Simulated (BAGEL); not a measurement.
# One shape, several levels: doublet SiHBrO+

Aim: a comparison of 5 runs (UHF/STO-3G, UHF/3-21G, ROHF/6-31G*, ROHF/aug-cc-pVDZ, UHF/aug-cc-pVDZ) of doublet SiHBrO+. 

The calculation is run with BAGEL 1.2.2.

## 1. The structure to begin with

SiHBrO+: 4 atoms, total charge +1, spin state doublet. As SMILES of the parent species, `O[Si]Br`. Geometry: relaxed at PBE0-D4/def2-TZVP. That shape belongs to the parent species and isn't relaxed for this state.

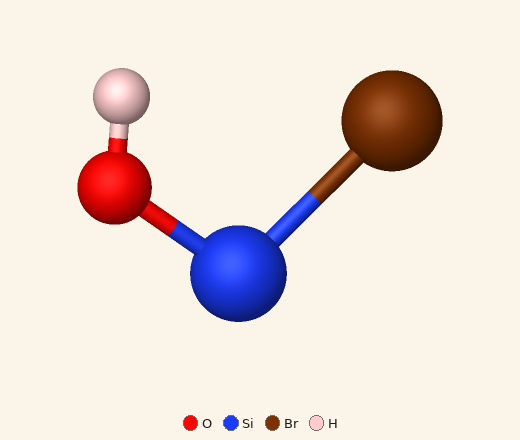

The structure, seen from a chosen angle (oxygen red, silicon blue, bromine brown, hydrogen pink).

## 2. A single-point energy at UHF/STO-3G (density fitting with qzvpp-jkfit) (run 1)

hf.json reads:

```json
{ "bagel" : [

{
  "title" : "molecule",
  "basis" : "sto-3g",
  "df_basis" : "qzvpp-jkfit",
  "angstrom" : true,
  "geometry" : [
    { "atom" : "O", "xyz" : [      -0.885200,       0.465100,      -0.454500 ] },
    { "atom" : "Si", "xyz" : [      -0.590500,      -0.799600,       0.539800 ] },
    { "atom" : "Br", "xyz" : [       1.692600,      -0.725200,       0.691600 ] },
    { "atom" : "H", "xyz" : [      -0.161400,       0.999400,      -0.797200 ] }
  ]
},

{ "title" : "uhf", "charge" : 1, "nopen" : 1 },

{ "title" : "print", "file" : "orbitals.molden", "orbitals" : true }

]}
```

Launch:

```
BAGEL_NUM_THREADS=1 BAGEL hf.json > hf.out
```

Output:

```text
* using 1 threads per process

  ===============================================================
  ===============================================================

  *** Geometry ***

  { "atom" : "O", "xyz" : [     -1.672786,      0.878912,     -0.858881 ] },
  { "atom" : "Si", "xyz" : [     -1.115883,     -1.511025,      1.020074 ] },
  { "atom" : "Br", "xyz" : [      3.198550,     -1.370429,      1.306935 ] },
  { "atom" : "H", "xyz" : [     -0.305002,      1.888592,     -1.506490 ] },

  Number of auxiliary basis functions:      489

  Since a DF basis is specified, we compute 2- and 3-index integrals:
    o Being stored without compression. Storage requirement is 0.004 GB

  Number of basis functions:       33
  Number of electrons      :       58

    * METHOD: MOLECULE                             0.18

  *** Open-shell HF ***

  === Nuclear Repulsion ===
   211.8400141371

      * DIIS with orbital gradients will be used.

  === UHF iteration (sto-3g) ===
      0      -2904.35970733          0.02882453           0.06
      1      -2904.46728507          0.01455762           0.06
      2      -2904.48487935          0.00641128           0.06
      3      -2904.48918877          0.00105616           0.06
      4      -2904.49029646          0.00066050           0.06
      5      -2904.49078537          0.00043976           0.06
      6      -2904.49114521          0.00019132           0.06
      7      -2904.49120337          0.00009293           0.06
      8      -2904.49121802          0.00006145           0.06
      9      -2904.49122487          0.00004769           0.06
     10      -2904.49123336          0.00002456           0.06
     11      -2904.49123553          0.00001120           0.06
     12      -2904.49123589          0.00000256           0.06
     13      -2904.49123590          0.00000139           0.06
     14      -2904.49123591          0.00000059           0.06
     15      -2904.49123591          0.00000022           0.06
     16      -2904.49123591          0.00000010           0.06
     17      -2904.49123591          0.00000006           0.06
     18      -2904.49123591          0.00000005           0.06
     19      -2904.49123591          0.00000003           0.06
     20      -2904.49123591          0.00000001           0.06
    * SCF iteration converged.

    * S^2 (UHF) is 0.7929

    * Permanent dipole moment:
           (    1.760137,     0.126067,     0.064601) a.u.

    * METHOD: UHF                                  1.41

    * METHOD: PRINT                                0.00

  ===============================================================
```

Run time: 1.7 s. Hardware: 1 thread of Arm Neoverse V1, shared host.

## 3. The energy at UHF/3-21G (density fitting with qzvpp-jkfit) (run 2)

job.json reads:

```json
{ "bagel" : [

{
  "title" : "molecule",
  "basis" : "3-21g",
  "df_basis" : "qzvpp-jkfit",
  "angstrom" : true,
  "geometry" : [
    { "atom" : "O", "xyz" : [   -0.885200,    0.465100,   -0.454500 ] },
    { "atom" : "Si", "xyz" : [   -0.590500,   -0.799600,    0.539800 ] },
    { "atom" : "Br", "xyz" : [    1.692600,   -0.725200,    0.691600 ] },
    { "atom" : "H", "xyz" : [   -0.161400,    0.999400,   -0.797200 ] }
  ]
},
{ "title" : "uhf", "charge" : 1, "nopen" : 1 },
{ "title" : "print", "file" : "orbitals.molden", "orbitals" : true }

]}
```

Launch:

```
BAGEL_NUM_THREADS=1 BAGEL job.json > job.out
```

Output:

```text
* using 1 threads per process

  ===============================================================
  ===============================================================

  *** Geometry ***

  { "atom" : "O", "xyz" : [     -1.672786,      0.878912,     -0.858881 ] },
  { "atom" : "Si", "xyz" : [     -1.115883,     -1.511025,      1.020074 ] },
  { "atom" : "Br", "xyz" : [      3.198550,     -1.370429,      1.306935 ] },
  { "atom" : "H", "xyz" : [     -0.305002,      1.888592,     -1.506490 ] },

  Number of auxiliary basis functions:      489

  Since a DF basis is specified, we compute 2- and 3-index integrals:
    o Being stored without compression. Storage requirement is 0.008 GB

  Number of basis functions:       46
  Number of electrons      :       58

    * METHOD: MOLECULE                             0.18

  *** Open-shell HF ***

  === Nuclear Repulsion ===
   211.8400141371

      * DIIS with orbital gradients will be used.

  === UHF iteration (3-21g) ===
      0      -2922.04087216          0.04911491           0.09
      1      -2922.14461166          0.03615912           0.09
      2      -2922.17497738          0.02510089           0.09
      3      -2922.19678268          0.00109707           0.09
      4      -2922.19740627          0.00063504           0.09
      5      -2922.19765606          0.00033694           0.09
      6      -2922.19778222          0.00023237           0.09
      7      -2922.19786011          0.00009780           0.09
      8      -2922.19787139          0.00004548           0.09
      9      -2922.19787357          0.00002724           0.09
     10      -2922.19787462          0.00001761           0.09
     11      -2922.19787516          0.00001100           0.09
     12      -2922.19787542          0.00000564           0.09
     13      -2922.19787546          0.00000254           0.09
     14      -2922.19787547          0.00000112           0.09
     15      -2922.19787547          0.00000049           0.09
     16      -2922.19787547          0.00000024           0.09
     17      -2922.19787547          0.00000008           0.09
     18      -2922.19787547          0.00000005           0.09
     19      -2922.19787547          0.00000003           0.09
     20      -2922.19787547          0.00000002           0.09
     21      -2922.19787547          0.00000001           0.09
    * SCF iteration converged.

    * S^2 (UHF) is 0.7850

    * Permanent dipole moment:
           (    1.616763,     0.216789,    -0.017852) a.u.

    * METHOD: UHF                                  2.11

    * METHOD: PRINT                                0.01

  ===============================================================
```

Run time: 2.4 s. Hardware: 1 thread of Arm Neoverse V1, shared host.

Run 3 isn't shown in full; the table further down has it.

## 4. The energy at ROHF/aug-cc-pVDZ (density fitting with qzvpp-jkfit) (run 4)

hf.json reads:

```json
{ "bagel": [

{
  "title": "molecule",
  "basis": "aug-cc-pvdz.json",
  "df_basis": "qzvpp-jkfit",
  "angstrom": true,
  "geometry": [
    { "atom": "O", "xyz": [      -0.885200,       0.465100,      -0.454500 ] },
    { "atom": "Si", "xyz": [      -0.590500,      -0.799600,       0.539800 ] },
    { "atom": "Br", "xyz": [       1.692600,      -0.725200,       0.691600 ] },
    { "atom": "H", "xyz": [      -0.161400,       0.999400,      -0.797200 ] }
  ]
},

{ "title": "rohf", "charge": 1, "nopen": 1 },

{ "title": "print", "file": "orbitals.molden", "orbitals": true }

]}
```

The basis set aug-cc-pVDZ is read from a file made from the Basis Set Exchange's data (not shown).

Launch:

```
BAGEL_NUM_THREADS=1 BAGEL hf.json > hf.out
```

Output:

```text
* using 1 threads per process

  ===============================================================
  ===============================================================

  *** Geometry ***

  { "atom" : "O", "xyz" : [     -1.672786,      0.878912,     -0.858881 ] },
  { "atom" : "Si", "xyz" : [     -1.115883,     -1.511025,      1.020074 ] },
  { "atom" : "Br", "xyz" : [      3.198550,     -1.370429,      1.306935 ] },
  { "atom" : "H", "xyz" : [     -0.305002,      1.888592,     -1.506490 ] },

  Number of auxiliary basis functions:      489

  Since a DF basis is specified, we compute 2- and 3-index integrals:
    o Being stored without compression. Storage requirement is 0.035 GB

  Number of basis functions:       95
  Number of electrons      :       58

    * METHOD: MOLECULE                             0.28

  *** Open-shell HF ***

  === Nuclear Repulsion ===
   211.8400141371

      * DIIS with orbital gradients will be used.

  === ROHF iteration (aug-cc-pvdz.json) ===
      0      -2936.23522291          0.03749936           0.22
      1      -2936.37337908          0.03256288           0.22
      2      -2936.44193235          0.02072417           0.22
      3      -2936.50716204          0.00192078           0.22
      4      -2936.50821728          0.00080357           0.22
      5      -2936.50863713          0.00037296           0.22
      6      -2936.50882259          0.00019926           0.22
      7      -2936.50890311          0.00008476           0.22
      8      -2936.50897329          0.00003031           0.22
      9      -2936.50899518          0.00001489           0.22
     10      -2936.50900137          0.00000779           0.22
     11      -2936.50900212          0.00000341           0.22
     12      -2936.50900285          0.00000165           0.22
     13      -2936.50900289          0.00000070           0.22
     14      -2936.50900300          0.00000037           0.22
     15      -2936.50900303          0.00000023           0.22
     16      -2936.50900303          0.00000015           0.22
     17      -2936.50900305          0.00000007           0.22
     18      -2936.50900308          0.00000003           0.22
     19      -2936.50900309          0.00000002           0.23
     20      -2936.50900310          0.00000001           0.22
    * SCF iteration converged.

    * S^2 (ROHF) is 0.7500

    * Permanent dipole moment:
           (    1.701262,     0.268781,    -0.049951) a.u.

    * METHOD: ROHF                                 4.94

    * METHOD: PRINT                                0.02

  ===============================================================
```

Wall time 5.4 s (1 thread of Arm Neoverse V1, shared host); peak memory 0.14 GiB.

## 5. The energy at UHF/aug-cc-pVDZ (density fitting with qzvpp-jkfit) (run 5)

job.json reads:

```json
{ "bagel": [

{
  "title": "molecule",
  "basis": "aug-cc-pvdz.json",
  "df_basis": "qzvpp-jkfit",
  "angstrom": "true",
  "geometry": [
    { "atom": "O", "xyz": [   -0.885200,    0.465100,   -0.454500 ] },
    { "atom": "Si", "xyz": [   -0.590500,   -0.799600,    0.539800 ] },
    { "atom": "Br", "xyz": [    1.692600,   -0.725200,    0.691600 ] },
    { "atom": "H", "xyz": [   -0.161400,    0.999400,   -0.797200 ] }
  ]
},
{
  "title": "uhf",
  "charge": 1,
  "nopen": 1
},
{
  "title": "print",
  "file": "orbitals.molden",
  "orbitals": "true"
}

]}
```

The basis set aug-cc-pVDZ is read from a file made from the Basis Set Exchange's data (not shown).

Launch:

```
BAGEL_NUM_THREADS=1 BAGEL job.json > job.out
```

Output:

```text
* using 1 threads per process

  ===============================================================
  ===============================================================

  *** Geometry ***

  { "atom" : "O", "xyz" : [     -1.672786,      0.878912,     -0.858881 ] },
  { "atom" : "Si", "xyz" : [     -1.115883,     -1.511025,      1.020074 ] },
  { "atom" : "Br", "xyz" : [      3.198550,     -1.370429,      1.306935 ] },
  { "atom" : "H", "xyz" : [     -0.305002,      1.888592,     -1.506490 ] },

  Number of auxiliary basis functions:      489

  Since a DF basis is specified, we compute 2- and 3-index integrals:
    o Being stored without compression. Storage requirement is 0.035 GB

  Number of basis functions:       95
  Number of electrons      :       58

    * METHOD: MOLECULE                             0.28

  *** Open-shell HF ***

  === Nuclear Repulsion ===
   211.8400141371

      * DIIS with orbital gradients will be used.

  === UHF iteration (aug-cc-pvdz.json) ===
      0      -2936.23522291          0.03749936           0.22
      1      -2936.37890514          0.03238799           0.22
      2      -2936.44814115          0.02056482           0.22
      3      -2936.51187851          0.00182885           0.22
      4      -2936.51310040          0.00071001           0.22
      5      -2936.51341602          0.00020729           0.22
      6      -2936.51350199          0.00011344           0.22
      7      -2936.51353465          0.00008023           0.21
      8      -2936.51355448          0.00005912           0.21
      9      -2936.51356964          0.00002944           0.21
     10      -2936.51357239          0.00001180           0.22
     11      -2936.51357260          0.00000474           0.22
     12      -2936.51357265          0.00000250           0.22
     13      -2936.51357267          0.00000145           0.21
     14      -2936.51357268          0.00000092           0.20
     15      -2936.51357268          0.00000058           0.21
     16      -2936.51357268          0.00000037           0.21
     17      -2936.51357268          0.00000024           0.22
     18      -2936.51357268          0.00000012           0.22
     19      -2936.51357268          0.00000006           0.22
     20      -2936.51357268          0.00000003           0.22
     21      -2936.51357268          0.00000001           0.22
     22      -2936.51357268          0.00000001           0.22
    * SCF iteration converged.

    * S^2 (UHF) is 0.7834

    * Permanent dipole moment:
           (    1.579040,     0.235024,    -0.035301) a.u.

    * METHOD: UHF                                  5.24

    * METHOD: PRINT                                0.02

  ===============================================================
```

It took 5.7 s on 1 thread of Arm Neoverse V1, shared host; peak memory 0.14 GiB.

## 6. All runs side by side

```
run                                                                level   energy (Eh)   ⟨S²⟩  wall time
  1                        UHF/STO-3G (density fitting with qzvpp-jkfit)  -2904.491236  0.793      1.7 s
  2                         UHF/3-21G (density fitting with qzvpp-jkfit)  -2922.197875  0.785      2.4 s
  3  ROHF/6-31G* (density fitting with qzvpp-jkfit, spherical functions)  -2936.183512  0.750      3.3 s
  4                  ROHF/aug-cc-pVDZ (density fitting with qzvpp-jkfit)  -2936.509003  0.750      5.4 s
  5                   UHF/aug-cc-pVDZ (density fitting with qzvpp-jkfit)  -2936.513573  0.783      5.7 s
```

## 7. What came out

```
           quantity           value
run 5: total energy  -2936.51357 Eh
        run 5: ⟨S²⟩           0.783
```

In run 1 the basis is minimal, so dipoles, gaps and forces are rough. All runs together took 19 s, the longest 5.7 s.
